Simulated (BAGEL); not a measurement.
**HF/STO-3G (density fitting with qzvpp-jkfit) run of SiBr2 (SMILES Br[Si]Br)**

What is the vertical ionisation energy of SiBr2 at HF/STO-3G (density fitting with qzvpp-jkfit)? 

The results are computed with BAGEL 1.2.2.

### 1 The structure to begin with

The species is SiBr2 (3 atoms), meant as a singlet with charge 0. SMILES: `Br[Si]Br`. The shape is that of a GFN2-xTB optimisation.

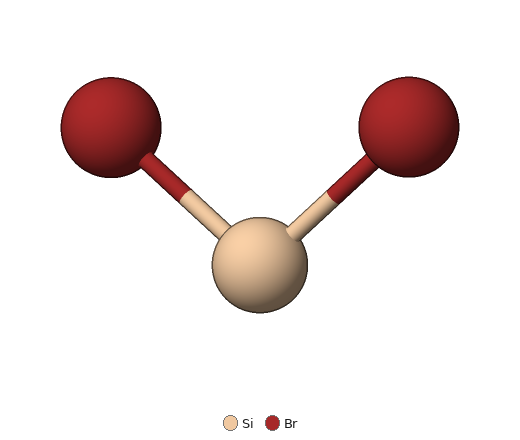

The structure, seen from a chosen angle (silicon light orange, bromine red).

### 2 A single-point energy at HF/STO-3G (density fitting with qzvpp-jkfit)

job.json reads:

```json
{ "bagel": [

{
  "title": "molecule",
  "basis": "sto-3g",
  "df_basis": "qzvpp-jkfit",
  "angstrom": true,
  "geometry": [
    { "atom": "Si", "xyz": [       0.005490,      -0.007080,      -0.966190 ] },
    { "atom": "Br", "xyz": [       1.730570,      -0.019010,       0.492120 ] },
    { "atom": "Br", "xyz": [      -1.736060,       0.026090,       0.474080 ] }
  ]
},

{ "title": "hf" },

{ "title": "print", "file": "orbitals.molden", "orbitals": true }

]}
```

Launch:

```bash
$ BAGEL_NUM_THREADS=1 BAGEL job.json > job.out
```

Output:

```text
* using 1 threads per process

  ===============================================================
  ===============================================================

  *** Geometry ***

  { "atom" : "Si", "xyz" : [      0.010375,     -0.013379,     -1.825834 ] },
  { "atom" : "Br", "xyz" : [      3.270303,     -0.035924,      0.929972 ] },
  { "atom" : "Br", "xyz" : [     -3.280678,      0.049303,      0.895881 ] },

  Number of auxiliary basis functions:      660

  Since a DF basis is specified, we compute 2- and 3-index integrals:
    o Being stored without compression. Storage requirement is 0.011 GB

  Number of basis functions:       45
  Number of electrons      :       84

    * METHOD: MOLECULE                             0.37

  *** RHF ***

  === Nuclear Repulsion ===
   416.4878840710

      * DIIS with orbital gradients will be used.

  === RHF iteration (sto-3g) ===
      0      -5374.91425925          0.00798390           0.07
      1      -5374.99078767          0.00232082           0.07
      2      -5374.99575176          0.00031143           0.07
      3      -5374.99604166          0.00008652           0.07
      4      -5374.99606018          0.00001683           0.06
      5      -5374.99606071          0.00000444           0.06
      6      -5374.99606076          0.00000047           0.06
      7      -5374.99606076          0.00000007           0.07
      8      -5374.99606076          0.00000001           0.07
      9      -5374.99606076          0.00000000           0.07
    * SCF iteration converged.

    * Permanent dipole moment:
           (   -0.008105,     0.007779,     1.057826) a.u.

    * METHOD: HF                                   0.81

    * METHOD: PRINT                                0.00

  ===============================================================
```

Run time: 1.4 s. Hardware: 1 thread of Intel Xeon 6975P-C (Granite Rapids), shared host; peak memory 0.11 GiB.

### 3 The doublet cation

input.json reads:

```json
{ "bagel": [

{
  "title": "molecule",
  "basis": "sto-3g",
  "df_basis": "qzvpp-jkfit",
  "angstrom": "true",
  "geometry": [
    { "atom": "Si", "xyz": [       0.005490,      -0.007080,      -0.966190 ] },
    { "atom": "Br", "xyz": [       1.730570,      -0.019010,       0.492120 ] },
    { "atom": "Br", "xyz": [      -1.736060,       0.026090,       0.474080 ] }
  ]
},

{ "title": "uhf", "charge": 1, "nopen": 1 },

{ "title": "print", "file": "orbitals.molden", "orbitals": "true" }

]}
```

Launch:

```bash
$ BAGEL_NUM_THREADS=1 BAGEL input.json > input.out
```

Output:

```text
* using 1 threads per process

  ===============================================================
  ===============================================================

  *** Geometry ***

  { "atom" : "Si", "xyz" : [      0.010375,     -0.013379,     -1.825834 ] },
  { "atom" : "Br", "xyz" : [      3.270303,     -0.035924,      0.929972 ] },
  { "atom" : "Br", "xyz" : [     -3.280678,      0.049303,      0.895881 ] },

  Number of auxiliary basis functions:      660

  Since a DF basis is specified, we compute 2- and 3-index integrals:
    o Being stored without compression. Storage requirement is 0.011 GB

  Number of basis functions:       45
  Number of electrons      :       84

    * METHOD: MOLECULE                             0.23

  *** Open-shell HF ***

  === Nuclear Repulsion ===
   416.4878840710

      * DIIS with orbital gradients will be used.

  === UHF iteration (sto-3g) ===
      0      -5374.57757796          0.02206529           0.14
      1      -5374.70052381          0.01461864           0.12
      2      -5374.74066349          0.00610826           0.16
      3      -5374.75089203          0.00070880           0.13
      4      -5374.75165366          0.00024396           0.12
      5      -5374.75173945          0.00005548           0.13
      6      -5374.75174707          0.00002836           0.13
      7      -5374.75175052          0.00001547           0.16
      8      -5374.75175130          0.00000718           0.13
      9      -5374.75175147          0.00000275           0.14
     10      -5374.75175149          0.00000096           0.12
     11      -5374.75175150          0.00000055           0.12
     12      -5374.75175150          0.00000028           0.13
     13      -5374.75175150          0.00000015           0.13
     14      -5374.75175150          0.00000010           0.12
     15      -5374.75175150          0.00000006           0.16
     16      -5374.75175150          0.00000004           0.14
     17      -5374.75175150          0.00000002           0.13
     18      -5374.75175150          0.00000001           0.13
    * SCF iteration converged.

    * S^2 (UHF) is 0.7828

    * Permanent dipole moment:
           (   -0.010501,     0.014654,     2.001322) a.u.

    * METHOD: UHF                                  2.65

    * METHOD: PRINT                                0.00

  ===============================================================
```

It took 3.3 s on 1 thread of Intel Xeon 6975P-C (Granite Rapids), shared host; peak memory 0.11 GiB.

### 4 Results

At HF/STO-3G (density fitting with qzvpp-jkfit):

| quantity | value |
| --- | --- |
| singlet SiBr2: total energy | -5374.99606 Eh |
| singlet SiBr2: dipole moment | 2.69 D |
| singlet SiBr2: HOMO energy | -7.05 eV |
| singlet SiBr2: LUMO energy | 4.10 eV |
| singlet SiBr2: HOMO–LUMO gap | 11.14 eV |
| doublet cation: total energy | -5374.75175 Eh |
| doublet cation: ⟨S²⟩ | 0.783 |
| vertical ionisation energy (to the doublet cation) | 6.648 eV |

What this shows: Removing an electron at fixed nuclei costs 6.65 eV (153 kcal/mol). −ε(HOMO) before ionisation, 7.05 eV, is 0.40 eV above this ionisation energy. In a minimal basis such a difference can be off by several eV, whatever the method.
